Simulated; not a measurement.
## Single-point calculation of K$_{2}$Te

The run: single-point calculation of K$_{2}$Te (Fm-3m, 3 atoms in the cell). Method and program: DFT, PBE, plane waves, PAW, no spin polarisation.

The structure was built on a prototype by a generator. The geometry comes from this level: r2SCAN. It belongs to a series of runs on one base structure; here: kpoints.mp_grid.shift = [0, 0, 0.5]. Figures and captions count atoms from 1; the log counts them from 0 in places.

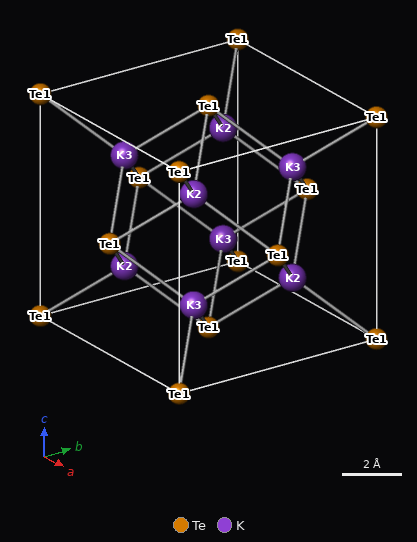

The input geometry (ball-and-stick view of the cell 4 times as large as that of the calculation, set on its symmetry axes, seen at an oblique angle; atoms are numbered from 1 in the order of the input). An atom can appear more than once, as a periodic image.

Input file
```yaml
crystal:
  lattice:
    - [0.0, 4.0908734457, 4.0908734457]
    - [4.0908734457, 0.0, 4.0908734457]
    - [4.0908734457, 4.0908734457, 0.0]
  atoms:
    - { symbol: Te, position: [0.0, 0.0, 0.0] }
    - { symbol: K, position: [0.25, 0.25, 0.25] }
    - { symbol: K, position: [0.75, 0.75, 0.75] }
kpoints:
  mp_grid: { grid: [4, 4, 4], shift: [0, 0, 0.5] }
hamiltonian:
  xc: pbe
scf:
  occupations: { method: fixed }
  n_extra_bands: 4
output:
  forces: true
  stress: true
  eigenvalues: true
```

Hardware: 4 threads of Arm Neoverse V1, 112 GiB of memory available, shared host.

Command:
```bash
dft run input.yaml --threads 4 --pin off --max-ram 3686MiB --backend cpu --events-out ev --progress --plain --runs-dir out
```

The program's output
```
Warning: crystal.symmetry: narrowed to the stabiliser of the k-point mesh — unitary ops 48 → 12; excluded 36 operations that carry a point of the 4×4×4 mesh (shift [0, 0, 0.5]) off the mesh (the run samples exactly the mesh kpoints.mp_grid names, as under crystal.symmetry.detect: false, and its converged state has the mesh's symmetry, not the crystal's; ε∞, the Born charges and the force constants of a linear response (`dielectric:` by the response, `phonons.method: dfpt`) are averaged over those of the crystal's operations that the state keeps within a tolerance, where `mesh_tensors`, `unaveraged_element` or `gamma_mean_max_change_ev_ang2` stands beside them; a row that `dielectric.field_direction` solves alone is averaged likewise, with nothing beside; a Γ-centred mesh of equal divisions is mapped onto itself by every operation and keeps the whole group, as does a half-shifted one under kpoints.further_shifts: images)
scf.n_extra_bands = 4 over 17 filled bands (N_el = 34.0): the run solves 21 bands
Engine: dft, aarch64-unknown-linux-gnu
Pseudopotentials: kind: paw
Pseudopotential: Te, paw, valence charge 16, recommended cutoff 420 eV (normal), Te.paw
Pseudopotential: K, paw, valence charge 9, recommended cutoff 420 eV (normal), K.paw
Functional definition: PBE
  parameter kappa = 0.804
  parameter beta = 0.06672455060314922
  exchange = pbe_x(kappa = kappa, mu = beta*pi^2/3)
  correlation = pbe_c(beta = beta)
Crystal: 3 atoms, lattice volume = 136.924 Å³
Basis set: ecut = 420 eV, 2685 PW (Γ), exchange–correlation on 80×80×80 points (8 copies of the dense FFT grid, shifted against one another)
Bands: 21, of which v1, the nominal top of the filled ones, is band 17 counted from 1 (16 counted from 0)
Symmetry: 12 space group operations
k-points: 10 of 64
Non-local potential: Te, projectors of the file, l = 0: 2, l = 1: 2, l = 2: 2, l = 3: 2
Non-local potential: K, projectors of the file, l = 0: 3, l = 1: 2, l = 2: 2
PAW form: soft (Blöchl's): semilocal exchange-correlation on the pseudo side does not see the compensation charge
PAW one-centre angular grid: Te, 590 points (default); XC on 64 Gauss nodes
PAW one-centre angular grid: K, 110 points (default); XC on 64 Gauss nodes
Initial density: superposition of atomic densities (neutral atoms: chi_scale 0, normalization atom), corrected by the library's trained network
Initial wavefunctions: pseudopotential atomic-orbital guess
Functional: x = pbe(κ = 0.804, μ = 0.2195149727645171), c = pbe(β = 0.06672455060314922)
SCF iter   1: F=—  HF=-10058.633130 eV  |F-HF|=—  |Δ(HF+E_count)|=         —  Δρ=2.92e-4  dr2=1.50e-4  ethr=1.77e-3  ⟨swp⟩=5.3  Hψ=879  notcnv=0  defer=17
preconditioner: auto → none  [insulator: Δε(μ)=2.520 eV  Ē_g=13.493 eV  n_scr=14 (ndim 8)  ℏωp=14.2 eV  f_vac=0.195  ε∞_Penn≈2.1]
SCF iter   2: F=—  HF=-10058.632354 eV  |F-HF|=—  |Δ(HF+E_count)|=   7.76e-4  Δρ=2.19e-4  dr2=1.04e-4  ethr=4.40e-7  ⟨swp⟩=3.0  Hψ=568  notcnv=0  defer=18
SCF iter   3: F=—  HF=-10058.632457 eV  |F-HF|=—  |Δ(HF+E_count)|=   1.03e-4  Δρ=1.04e-4  dr2=1.67e-5  ethr=3.05e-7  ⟨swp⟩=2.0  Hψ=398  notcnv=0  defer=16
SCF iter   4: F=—  HF=-10058.632568 eV  |F-HF|=—  |Δ(HF+E_count)|=   1.11e-4  Δρ=3.82e-5  dr2=2.27e-6  ethr=4.90e-8  ⟨swp⟩=2.4  Hψ=408  notcnv=0  defer=18
SCF iter   5: F=—  HF=-10058.632572 eV  |F-HF|=—  |Δ(HF+E_count)|=   4.58e-6  Δρ=2.57e-5  dr2=9.39e-7  ethr=6.69e-9  ⟨swp⟩=2.9  Hψ=379  notcnv=0  defer=18
SCF iter   6: F=-10058.632572 eV  HF=-10058.632572 eV  |F-HF|=4.12e-9  |Δ(HF+E_count)|=   2.36e-7  Δρ=1.85e-6  dr2=4.60e-9  ethr=2.94e-10  ⟨swp⟩=7.9  Hψ=1381  notcnv=0
SCF 1 converged in 6 iterations: F = -10058.632572 eV  dr2 = 4.60e-9
  greatest PAW one-centre occupation: 0.998 electrons in one spin orbital (limit 2), on the Te atom at site 0 (counted from 0), in its partial waves of l = 2
```

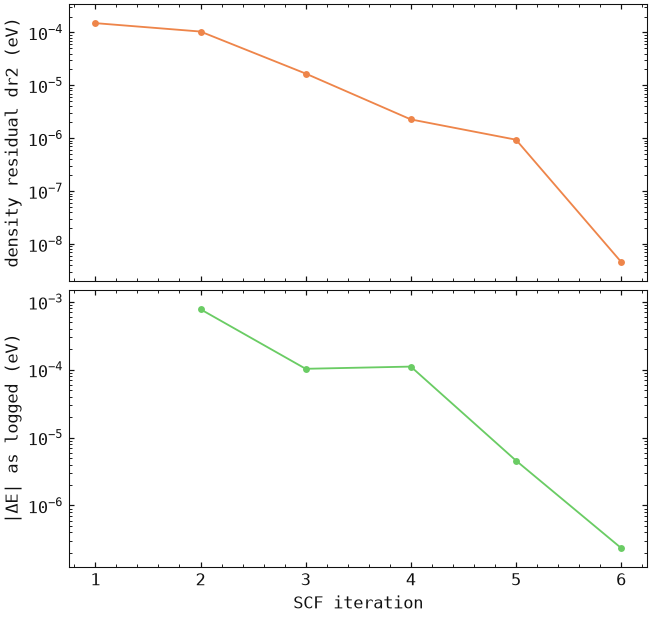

Convergence of the self-consistent field: density residual dr2 and size of the energy change against the SCF iteration. The residual falls at every step.

```
SCF converged after 6 iterations
Free energy (F): -10058.632572 eV
Harris-Foulkes:  -10058.632572 eV  (|F-HF|=4.12e-9)
Internal energy: -10058.632572 eV  (E = F + TS)
E sigma→0 (E₀):  -10058.632572 eV
Fermi energy:    2.513413 eV
--- Per-component energies (eV) ---
  E_band       = -549.494559
  E_kinetic    = 688.980900
  E_local      = -3105.776881  (includes V_loc(G=0)·N_el)
  E_nonlocal   = -284.298633
  E_hartree    = 1512.578597
  E_xc         = -395.027874
  E_vxc        = -434.465382  (∫ρ·V_xc dr)
  E_paw        = -6226.790972  (= ΣΔE_a)
  E_vpaw       = -439.091773  (= ΣTr[D̂ρ^β])
  E_aug_tail   = -0.000182  (compensation charges beyond the density's cutoff)
  E_ewald      = -2248.297527
  E_smearing   = -0.000000  (= −TS)
  E_closure    = 0.000000  (closes the sum)
  Σ components = -10058.632572   (vs F -10058.632572, Δ=0.00e0)
--- Forces (eV/Å), atoms counted from 1 ---
  atom   1  Te    -0.00000000    -0.00000000     0.00000000
  atom   2  K     -0.00014660    -0.00014660     0.00014660
  atom   3  K      0.00014660     0.00014660    -0.00014660
  max |Σ_I F_I| component: 9.24e-18 eV/Å
--- Stress (GPa, compression-positive) ---
        0.249655      -0.001829       0.001829
       -0.001829       0.249655       0.001829
        0.001829       0.001829       0.249655
  P = ⅓ Tr σ = 0.2497 GPa (2.497 kbar)
--- Band table (eV; the first three rows and the last of 10) ---
  k-point 0: bands = ["-31.6717", "-31.6714", "-31.6714", "-31.6674", "-31.6674", "-27.0401", "-27.0169", "-10.5855", "-10.5837", "-10.5837", "-10.4923", "-10.4884", "-10.4884", "-5.9868", "2.3131", "2.4716", "2.4716", "5.0126", "7.4885", "7.4885", "8.7752"]
  k-point 1: bands = ["-31.6717", "-31.6714", "-31.6714", "-31.6674", "-31.6674", "-27.0331", "-27.0235", "-10.5739", "-10.5578", "-10.5578", "-10.5337", "-10.5180", "-10.5180", "-5.8991", "1.8695", "2.5085", "2.5085", "6.2382", "7.4960", "7.4960", "7.5072"]
  k-point 2: bands = ["-31.6717", "-31.6714", "-31.6714", "-31.6674", "-31.6674", "-27.0377", "-27.0191", "-10.5924", "-10.5906", "-10.5487", "-10.5378", "-10.4857", "-10.4839", "-5.9456", "2.0873", "2.4696", "2.4792", "5.6466", "7.1840", "7.6783", "8.1192"]
  k-point 9: bands = ["-31.6717", "-31.6714", "-31.6714", "-31.6674", "-31.6674", "-27.0298", "-27.0265", "-10.6443", "-10.6140", "-10.5690", "-10.5137", "-10.4703", "-10.4651", "-5.8496", "1.9592", "2.2271", "2.4849", "6.0152", "7.2677", "7.7983", "8.2143"]
```

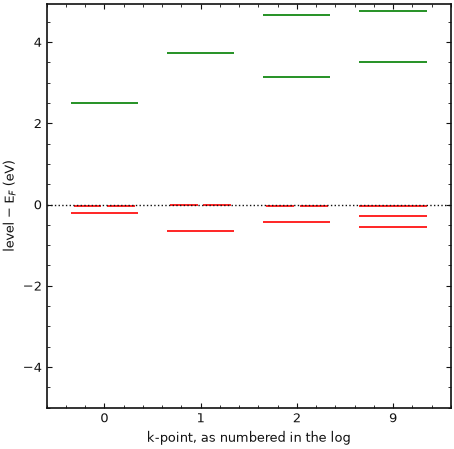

Kohn–Sham levels near the Fermi level (dotted) at the few k-points that the log prints; levels within 0.02 eV of each other stand side by side. Among these points the highest filled and lowest empty levels are 2.50 eV apart, which is the gap on the mesh.

Key numbers

- outcome: converged
- space group (tolerance 0.01 Å): Fm-3m (225)
- electrons treated: 34
- free energy: −10058.6326 eV
- Fermi energy: 2.513 eV
- gap on the k-point mesh: 2.50 eV
- pressure: 0.25 GPa
- largest force (length of the vector): under 0.001 eV/Å
- wall time: 0.71 s (CPU time 2.3 s)
- peak memory: 0.38 GiB

Remarks

Settings chosen away from the usual ones: kpoints.mp_grid.shift = [0, 0, 0.5]. The program warns: the k-point mesh lowers the symmetry that the run can use.
